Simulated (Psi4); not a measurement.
**C2H3I (vinyl iodide): PBE/def2-TZVPP (density fitting, core potential, sweep point 4)**

What is the vertical singlet–triplet gap of C2H3I (vinyl iodide) at PBE/def2-TZVPP (density fitting, core potential, sweep point 4)? 

Program for the calculation: Psi4 1.11.

### 1 The structure to begin with

The species is C2H3I (6 atoms), meant as a singlet with charge 0. As SMILES, `C=CI`. Geometry: relaxed at GFN2-xTB.

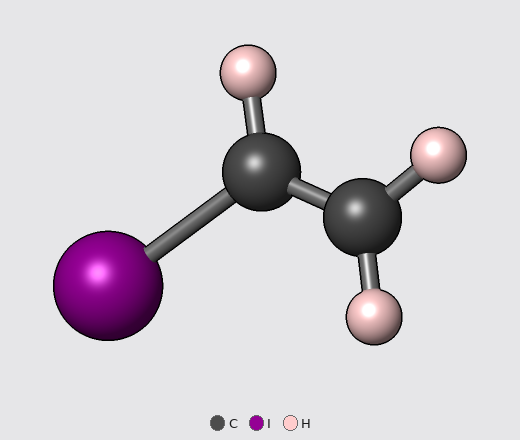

Viewed from a chosen angle; carbon dark grey, iodine purple, hydrogen pink.

### 2 The energy at PBE/def2-TZVPP (density fitting, core potential, sweep point 4)

File input.in:

```
memory 1.6 GB

molecule {
  C     -1.17848990     0.14080349    -0.85784117
  C      0.69362397     0.30203493     0.76630284
  I      3.50721830    -2.49082911     1.14702596
  H     -1.41083173    -1.43844063    -2.11894990
  H     -2.57138813     1.62206532    -0.97844350
  H      0.95984859     1.86434710     2.04190577
  units au
  symmetry c1
}

set puream true
set scf_type df
set dft_radial_points 99
set dft_spherical_points 590

E, wfn = energy('pbe/def2-TZVPP', return_wfn=True)
```

Launch:

```sh
psi4 -n 1 input.in input.out
```

input.out:

```text
[...]
    !!!  WARNING: ECP capability is in beta. Please check occupations closely.  !!!
[...]
  Running in c1 symmetry.
[...]
  Nuclear repulsion =  104.687587684075496
[...]
  Multiplicity = 1
[...]
  Nalpha       = 20
  Nbeta        = 20
[...]
    Number of basis functions: 154
[...]
   @DF-RKS iter   1:  -375.10439703637775   -2.02276e+00   6.86751e-03 ADIIS/DIIS
[...]
   @DF-RKS iter  10:  -375.60415957077328   -1.42753e-08   2.35010e-07 DIIS
[...]
    Orbital Energies [Eh]
    ---------------------
    Doubly Occupied:
       1A     -9.935761     2A     -9.896304     3A     -6.611679
       4A     -4.679738     5A     -4.668131     6A     -4.667595
       7A     -1.816813     8A     -1.813339     9A     -1.813042
      10A     -1.803467    11A     -1.803462    12A     -0.727923
      13A     -0.636687    14A     -0.523981    15A     -0.432229
      16A     -0.392861    17A     -0.313604    18A     -0.294200
      19A     -0.235289    20A     -0.222339
[...]
  @DF-RKS Final Energy:  -375.60415957077328
   => Energetics <=
    Nuclear Repulsion Energy =            104.6875876840754955
    One-Electron Energy =                -830.0816986843087761
    Two-Electron Energy =                 383.8241786065245265
    DFT Exchange-Correlation Energy =     -34.0342271770645439
    Empirical Dispersion Energy =           0.0000000000000000
    VV10 Nonlocal Energy =                  0.0000000000000000
    Total Energy =                       -375.6041595707732768
[...]
 Multipole Moments:
 ------------------------------------------------------------------------------------
     Multipole            Electronic (a.u.)      Nuclear  (a.u.)        Total (a.u.)
 ------------------------------------------------------------------------------------
 L = 1.  Multiply by 2.5417464519 to convert [e a0] to [Debye]
 Dipole X            :         31.2313746          -31.6073340           -0.3759594
 Dipole Y            :        -22.3406495           22.6586394            0.3179899
 Dipole Z            :         10.1050190          -10.1933912           -0.0883722
 Magnitude           :                                                    0.5002726
[...]
```

Wall time 16 s (1 thread of AMD EPYC 9R14 (Zen 4), shared host); peak memory 0.9 GiB.

### 3 The triplet at the same level

File calc.dat:

```
memory 1600 MB

molecule {
  0 3
  C     -1.17848990     0.14080349    -0.85784117
  C      0.69362397     0.30203493     0.76630284
  I      3.50721830    -2.49082911     1.14702596
  H     -1.41083173    -1.43844063    -2.11894990
  H     -2.57138813     1.62206532    -0.97844350
  H      0.95984859     1.86434710     2.04190577
  units au
  symmetry c1
}

set reference uks
set puream true
set scf_type df
set dft_radial_points 99
set dft_spherical_points 590
set maxiter 150

energy('pbe/def2-TZVPP')
```

Launch:

```sh
psi4 calc.dat calc.out -n 1
```

calc.out:

```text
[...]
    !!!  WARNING: ECP capability is in beta. Please check occupations closely.  !!!
[...]
  Running in c1 symmetry.
[...]
  Nuclear repulsion =  104.687587684075496
[...]
  Multiplicity = 3
[...]
  Nalpha       = 21
  Nbeta        = 19
[...]
    Number of basis functions: 154
[...]
   @DF-UKS iter   1:  -374.89623277921464   -1.81460e+00   7.06944e-03 ADIIS/DIIS
[...]
   @DF-UKS iter  17:  -375.45131486823504   -1.62725e-08   6.19038e-07 DIIS
[...]
   @S^2 Observed:                2.006273065E+00
[...]
    Orbital Energies [Eh]
    ---------------------
    Alpha Occupied:
       1A     -9.922371     2A     -9.885437     3A     -6.636993
       4A     -4.702188     5A     -4.697444     6A     -4.691673
       7A     -1.840576     8A     -1.839522     9A     -1.834943
      10A     -1.831179    11A     -1.830330    12A     -0.742108
      13A     -0.655742    14A     -0.521877    15A     -0.430690
      16A     -0.392390    17A     -0.321902    18A     -0.314772
      19A     -0.253357    20A     -0.252969    21A     -0.078396
    Alpha Virtual:
      22A     -0.072918    23A      0.043181    24A      0.063723
      25A      0.085759    26A      0.126029    27A      0.135081
[...]
  @DF-UKS Final Energy:  -375.45131486823504
   => Energetics <=
    Nuclear Repulsion Energy =            104.6875876840754955
    One-Electron Energy =                -829.4895461703889623
    Two-Electron Energy =                 383.4152928403890428
    DFT Exchange-Correlation Energy =     -34.0646492223106350
    Empirical Dispersion Energy =           0.0000000000000000
    VV10 Nonlocal Energy =                  0.0000000000000000
    Total Energy =                       -375.4513148682350447
[...]
 Multipole Moments:
 ------------------------------------------------------------------------------------
     Multipole            Electronic (a.u.)      Nuclear  (a.u.)        Total (a.u.)
 ------------------------------------------------------------------------------------
 L = 1.  Multiply by 2.5417464519 to convert [e a0] to [Debye]
 Dipole X            :         31.7203612          -31.6073340            0.1130272
 Dipole Y            :        -22.6495246           22.6586394            0.0091148
 Dipole Z            :         10.2892067          -10.1933912            0.0958154
 Magnitude           :                                                    0.1484548
[...]
```

Wall time 38 s (1 thread of AMD EPYC 9R14 (Zen 4), shared host); peak memory 0.9 GiB.

### 4 Results

At PBE/def2-TZVPP (density fitting, core potential, sweep point 4):

| quantity | value |
| --- | --- |
| singlet: total energy | -375.60416 Eh |
| singlet: dipole moment | 1.27 D |
| singlet: HOMO energy | -6.05 eV |
| singlet: LUMO energy | -1.69 eV |
| singlet: HOMO–LUMO gap | 4.36 eV |
| triplet: total energy | -375.45131 Eh |
| triplet: dipole moment | 0.38 D |
| triplet: HOMO energy (highest over α and β) | -2.13 eV |
| triplet: ⟨S²⟩ | 2.006 |
| vertical energy of the triplet above the singlet | 4.159 eV |

At this shape the triplet lies 4.16 eV (401 kJ/mol) above the singlet.
